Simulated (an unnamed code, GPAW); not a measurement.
# B/Au(111) in an electric field, part 3 of 3

How does B/Au(111) screen a perpendicular field?

GPAW 26.7.0 and the unnamed code; unnamed-code plane waves; slab in vacuum with a dipole correction, relaxation (the session's first sound run).

So far. Step 8 (In a field): The dipole is now 0.0274 e Å, against -0.019 in the run without a field.

## 9. Field on

Level of this step: GPAW, PAW setups; slab in vacuum (GPAW).

run.py

```python
import json
import numpy as np
from ase import Atoms
from gpaw import GPAW, PW
from gpaw.external import ConstantElectricField

slab = Atoms(
    ['Au', 'Au', 'Au', 'Au', 'B'],
    positions=[
        [-0.00000, -0.00000, 8.00000],
        [1.44250, 0.83283, 10.35559],
        [2.88500, 1.66565, 12.82082],
        [-0.00000, -0.00000, 15.38063],
        [1.44250, 0.83283, 16.77636]],
    cell=[[2.885, 0.0, 0.0], [1.4425, 2.49848, 0.0], [0.0, 0.0, 24.50399]],
    pbc=[True, True, False])

slab.calc = GPAW(mode=PW(500), xc='PBE', kpts={'size': (13, 13, 1), 'gamma': True},
                 occupations={'name': 'fermi-dirac', 'width': 0.1}, nbands='140%',
                 convergence={'density': 1e-05}, maxiter=200,
                 poissonsolver={'dipolelayer': 'xy'},
                 external=ConstantElectricField(0.2, [0, 0, 1]),
                 symmetry={'tolerance': 1e-3}, txt='slab.txt')
result = {}
energy = slab.get_potential_energy()
fermi = slab.calc.get_fermi_level()
v = slab.calc.get_electrostatic_potential().mean((0, 1)) - fermi
n = slab.calc.get_pseudo_density().mean((0, 1))
L = slab.cell[2, 2]
z = np.arange(len(v)) * L / len(v)
low, high = slab.positions[:, 2].min(), slab.positions[:, 2].max()
below, above = np.interp([low - 5.8, high + 5.8], z, v)
slopes = [np.interp(x, z, np.gradient(v, z)) for x in (low - 5.8, high + 5.8)]
eps = np.array([[slab.calc.get_eigenvalues(k, s) for k in range(len(slab.calc.get_ibz_k_points()))]
                for s in range(slab.calc.get_number_of_spins())]) - fermi
top, bottom = eps[eps < 0].max(), eps[eps > 0].min()
dipole = slab.get_dipole_moment()[2]
print(f'energy {energy:.4f} eV, Fermi level {fermi:.4f} eV, dipole {dipole:.5f} e A')
print(f'potential 5.8 A off the faces, from the Fermi level: lower {below:.4f} eV, upper {above:.4f} eV')
print(f'slope of the potential there: lower {slopes[0]:.5f}, upper {slopes[1]:.5f} eV/A')
print(f'nearest levels on the mesh: {top:.4f} and {bottom:.4f} eV')
print('magnetic moment', round(slab.get_magnetic_moment(), 3))
result.update(energy=energy, fermi=fermi, dipole=dipole, below=below, above=above, slopes=slopes, edges=[top, bottom],
              z=z.tolist(), v=v.tolist(), n=n.tolist(), positions=slab.positions.tolist(),
              forces=slab.get_forces(apply_constraint=False).tolist(), moments=slab.get_magnetic_moments().tolist())
json.dump(result, open('result.json', 'w'))
```

Launch:

```console
OMP_NUM_THREADS=1 OPENBLAS_NUM_THREADS=2 python run.py
```

The program printed:

```text
energy -15.6890 eV, Fermi level 1.2469 eV, dipole 0.07367 e A
potential 5.8 A off the faces, from the Fermi level: lower 6.3484 eV, upper 4.4989 eV
slope of the potential there: lower 0.00002, upper -0.00002 eV/A
nearest levels on the mesh: -0.0291 and 0.1173 eV
magnetic moment 0.0
```

The electrostatic potential energy of an electron (without an applied field's), less the Fermi level, planar mean oscillates, so the rows of the table below give means over windows of 2.39 Å about each position, cut where the curve ends. Its maxima inside the range that stand out by 2 % of the span (Å: eV): 2.5: 6.35, 9.2: 1.08, 11.6: 1.19, 14.1: 0.710, 16.3: -7.79. Its minima: 8.0: -22.3, 10.3: -23.1, 12.8: -23.7, 15.4: -25.8, 16.8: -12.7.

The electrostatic potential energy of an electron (without an applied field's), less the Fermi level, planar mean by z; means over each step:

| z (Å) | electrostatic potential energy of an electron (without an applied field's), less the Fermi level, planar mean (eV) |
| --- | --- |
| 1.20 | 6.28 |
| 3.58 | 6.35 |
| 5.97 | 5.32 |
| 8.36 | -8.75 |
| 10.75 | -9.22 |
| 13.14 | -9.74 |
| 15.53 | -13.7 |
| 17.92 | 0.430 |
| 20.31 | 4.49 |
| 22.70 | 4.50 |

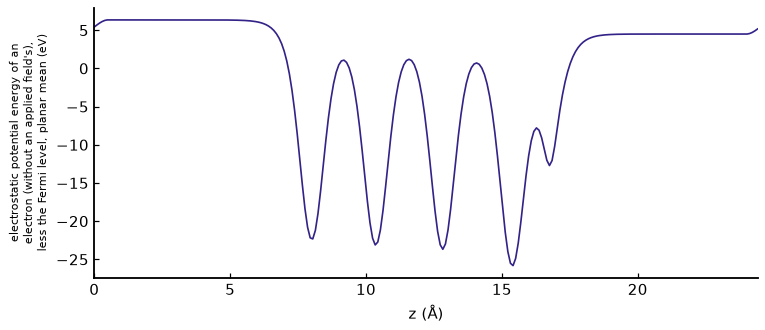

Electrostatic potential energy of an electron (without an applied field's), less the Fermi level, planar mean, plotted against z.

The dipole is now 0.0737 e Å, against -0.019 in the run without a field.

## 10. In a field

Changes to run.py since step 9:

```diff
@@ -21,3 +21,3 @@
                  poissonsolver={'dipolelayer': 'xy'},
-                 external=ConstantElectricField(0.2, [0, 0, 1]),
+                 external=ConstantElectricField(0.3, [0, 0, 1]),
                  symmetry={'tolerance': 1e-3}, txt='slab.txt')
```

The program printed:

```text
energy -15.6987 eV, Fermi level 1.2482 eV, dipole 0.12002 e A
potential 5.8 A off the faces, from the Fermi level: lower 6.9292 eV, upper 3.9162 eV
slope of the potential there: lower 0.00004, upper -0.00002 eV/A
nearest levels on the mesh: -0.0287 and 0.1175 eV
magnetic moment 0.0
```

The dipole is now 0.120 e Å, against -0.019 in the run without a field.

## 11. The series

The members are put on one axis.

This step: induced dipole against applied field (GPAW 26.7.0).

The dipole along the normal by field:

| field (V/Å) | dipole along the normal (e·Å) |
| --- | --- |
| 0.000 | -0.0191 |
| -0.200 | -0.112 |
| -0.100 | -0.0653 |
| -0.050 | -0.0422 |
| 0.050 | 0.00416 |
| 0.100 | 0.0274 |
| 0.200 | 0.0737 |
| 0.300 | 0.120 |

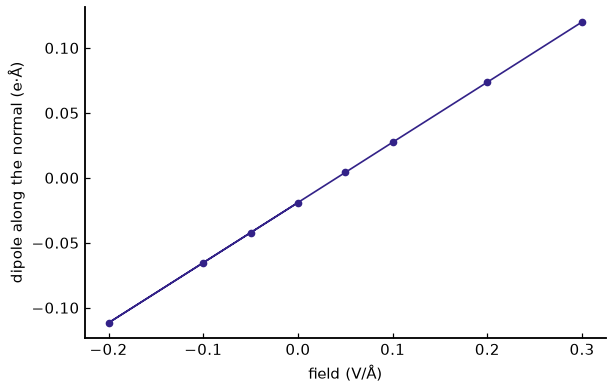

Dipole along the normal, plotted against field.

## 12. A changed run

One more run, with changed settings.

This step: GPAW, PAW setups; slab in vacuum (GPAW 26.7.0).

Changes to run.py since step 10:

```diff
@@ -4,3 +4,2 @@
 from gpaw import GPAW, PW
-from gpaw.external import ConstantElectricField
 
@@ -17,7 +16,6 @@
 
-slab.calc = GPAW(mode=PW(500), xc='PBE', kpts={'size': (13, 13, 1), 'gamma': True},
+slab.calc = GPAW(mode=PW(500), xc='PBE', kpts={'size': (1, 1, 1), 'gamma': True},
                  occupations={'name': 'fermi-dirac', 'width': 0.1}, nbands='140%',
-                 convergence={'density': 1e-05}, maxiter=200,
+                 convergence={'density': 1e-05}, maxiter=50,
                  poissonsolver={'dipolelayer': 'xy'},
-                 external=ConstantElectricField(0.3, [0, 0, 1]),
                  symmetry={'tolerance': 1e-3}, txt='slab.txt')
```

The program printed:

```text
energy -39.9737 eV, Fermi level -0.4368 eV, dipole -0.03235 e A
potential 5.8 A off the faces, from the Fermi level: lower 6.5168 eV, upper 7.3268 eV
slope of the potential there: lower 0.00000, upper 0.00002 eV/A
nearest levels on the mesh: -0.0169 and 0.0266 eV
magnetic moment 0.0
```

The run finished. A setting was moved off its sound value on purpose, so it serves as a test and not as the result.

The fault put into the input: one k-point (kpts = [1, 1]).

Side by side:

| quantity | this run | sound run | difference |
| --- | --- | --- | --- |
| dipole along the normal (e·Å) | -0.032346 | -0.019086 | -0.0133 |
| upper work function (eV) | 7.3268 | 5.6686 | 1.66 |
| lower work function (eV) | 6.5168 | 5.1914 | 1.33 |

The two runs differ clearly in the upper work function: 7.33 eV against 5.67 eV.

## 13. Outcome

```json
{
 "work function, upper and lower face": "5.669 and 5.191 eV",
 "dipole along the normal": "-0.0191 e Å",
 "induced dipole per field": "0.463 e Å per V/Å",
 "out-of-plane polarisability per area, α/(ε0 A)": "11.6 Å"
}
```

**Reading.** The field induces 0.463 e Å per V/Å, a polarisable thickness α/(ε0 A) of 11.6 Å beside 8.78 Å between the outermost nuclei. A perfect conductor would give the distance between its two image planes; a dielectric of thickness t gives t(1 - 1/ε). The two faces differ by 0.48 eV, the step that the slab's dipole makes (e p/(ε0 A) gives 0.48 eV), so the dipole layer is needed. The induced dipole is linear in the field over this range. The cell of 7.21 Å² holds one B, started on one chosen site; other sites and coverages weren't tried. The in-plane lattice was kept as typed, which isn't the functional's own and leaves some strain; spin-orbit coupling and temperature are left out.

[Logs are printed without paths, hosts, clocks, repeated set-up lines and the standing remarks that a program may print on its own settings, such as how far it seeks lower states.]

[Hosts, paths, dates, database ids (printed as entryN), source tags and the programs' standing remarks are cut or masked in the printed files.]
